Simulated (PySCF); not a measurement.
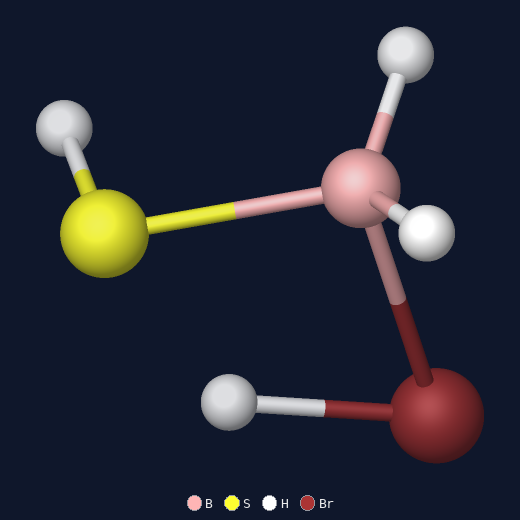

Simulated data, not a measurement (program: PySCF).

Rendered structure (ball-and-stick style).

Geometry: start.

> Which formula does it have?

BBrH4S, 7 atoms: 1 boron, 1 bromine, 4 hydrogen and 1 sulfur.

> Count the bonded pairs by element.

2 B–H, 1 B–S, 1 Br–H, 1 B–Br, 1 S–H. Sticks follow a distance rule.

Time and hardware: a run of the PBE0-D4/def2-SVP calculation behind this (7 atoms in its input) took 56 s (wall time) on 4 threads of Arm Neoverse V1. The host was shared with other jobs, which can slow a run.
